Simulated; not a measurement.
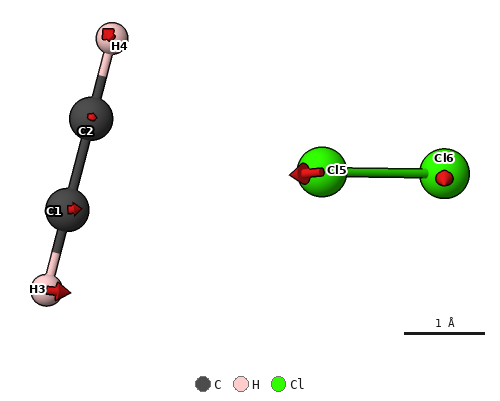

This is a relaxation of C2H2Cl2 (coarse preliminary run). The starting structure is drawn; red arrows show the displacements, at their true length. The two geometries are superimposed by the best rigid fit.

A ball-and-stick model, seen at a tilt.

All numbers below come from RKS PBE-D4/def2-SVP. Settings: force threshold 0.03 eV/Å; at most 250 steps.

Atoms of which element are displaced furthest, and by how much?

Chlorine: up to 0.53 Å, against 0.33 Å for hydrogen.

What did the optimiser do to the structure, and how much energy did it gain?

After 5 geometry steps the energy has fallen by 21.5 kJ/mol. The largest force component goes from 1.6 to 0.025 eV/Å. Cl5 moves most after the best rigid fit: 0.53 Å. Largest moves by element: Cl 0.53 Å, H 0.33 Å, C 0.19 Å. Some distances before and after: Cl5–Cl6 2.016 → 2.110 Å, C1–H3 1.050 → 1.083 Å, C1–C2 1.194 → 1.225 Å.

Limits of the set-up: the start holds two separate molecules, 3.1 Å apart at their closest, whose relative position is a soft coordinate.

Time and hardware: the run behind this (6 atoms in its input) took 3.8 s of wall time on 4 threads of Arm Neoverse V1. Command: `dft run in.yaml --threads 4 --pin off --events-out ev --progress --plain --max-ram 9574MiB`. The host was shared with other jobs. The program was a development build.
